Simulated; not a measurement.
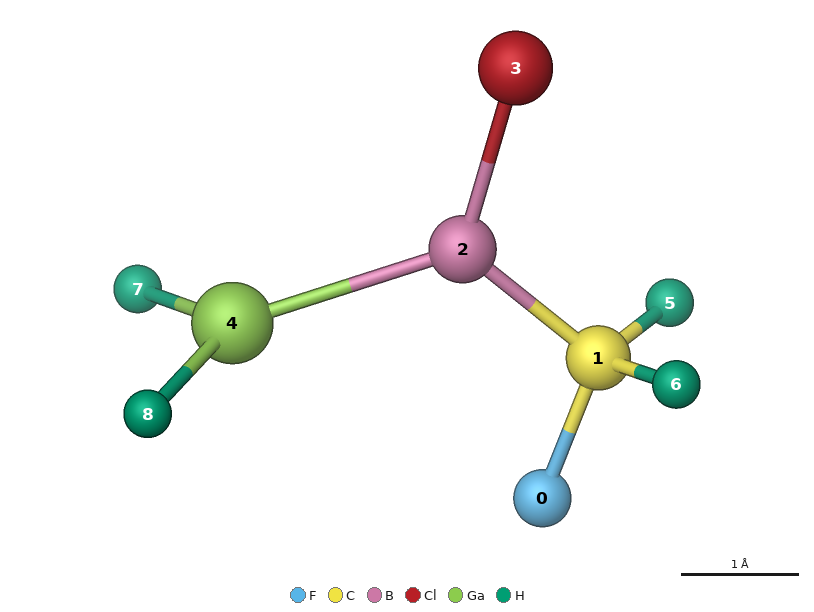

The structure as it stands in the input. Atoms are numbered from 0, in the order of the input.

Input file:

```yaml
crystal:
  periodic: [false, false, false]
  atoms:
    - {symbol: F, position_ang: [1.459767, 0.536171, 1.064998]}
    - {symbol: C, position_ang: [1.245451, 0.534416, -0.314298]}
    - {symbol: B, position_ang: [-0.168367, -0.027081, -0.669015]}
    - {symbol: Cl, position_ang: [-0.579614, -0.089483, -2.372210]}
    - {symbol: Ga, position_ang: [-1.452795, -0.654256, 0.855865]}
    - {symbol: H, position_ang: [2.039214, -0.063935, -0.780657]}
    - {symbol: H, position_ang: [1.367565, 1.563043, -0.678390]}
    - {symbol: H, position_ang: [-1.443172, -2.140272, 1.368086]}
    - {symbol: H, position_ang: [-2.468058, 0.341396, 1.525620]}
basis:
  gaussian: {orbitals: def2-SVP}
hamiltonian: {xc: {name: r2SCAN}, dispersion: rvv10}
md: {timestep: 2 fs, n_steps: 50, ensemble: nvt_nose_hoover, temperature: 300, initial_velocities: maxwell_boltzmann, seed: 942}
```

Command:

```sh
dft run in.yaml --threads 4 --pin off --events-out ev --progress --plain --max-ram 10444MiB
```

What the program printed (its end):

```
mean field -69375.50937230 eV, -2549.5029450228 hartree, gradient 1.7e-5 eV, S^2 0.000000; 1 other end points of the search recorded, 0 dependent functions left out
the calculation of the forces begins
reference -69375.50938384 eV, -2549.5029454468 hartree; 36, 36 occupied and 76, 76 virtual orbitals, 1242 factors
md step    50: t =   100.00 fs  T =   189.3 K  F+E_penalty+E_count = -69375.50937230 eV  E_kin = 0.171270 eV  conserved = -69375.40920357 eV  (30 SCF iters)
Total energy: -69375.50938384 eV, -2549.5029454468 hartree
Atom 0 at     1.632264     0.624492     1.008955 Å, force     0.371656     0.040945    -0.001202 eV/Å
Atom 1 at     1.317829     0.568782    -0.337694 Å, force    -0.338210     1.344818    -0.279639 eV/Å
Atom 2 at    -0.075346    -0.069125    -0.559185 Å, force    -0.077095    -0.651752    -0.332888 eV/Å
Atom 3 at    -0.596276    -0.096880    -2.245765 Å, force    -0.191950    -0.026433    -0.443880 eV/Å
Atom 4 at    -1.513365    -0.683422     0.800509 Å, force     0.291320     0.582806     0.288687 eV/Å
Atom 5 at     2.159870     0.195603    -0.954105 Å, force    -0.059087    -0.297294     0.234993 eV/Å
Atom 6 at     1.171902     1.630299    -0.758058 Å, force     0.196757    -0.731565     0.609549 eV/Å
Atom 7 at    -1.926101    -2.084599     1.337387 Å, force    -0.015325    -0.041565    -0.096833 eV/Å
Atom 8 at    -2.245674     0.613250     1.348720 Å, force    -0.178066    -0.219961     0.021212 eV/Å
Dipole moment:     0.092117    -0.026713    -0.241918 e Å
```

Self-consistency was reached.

Cost: the calculation behind this (9 atoms in its input) took 4.3 min of wall time on 4 threads of Intel Xeon at 2.5 GHz. The host was shared with other jobs. The program was a development build.
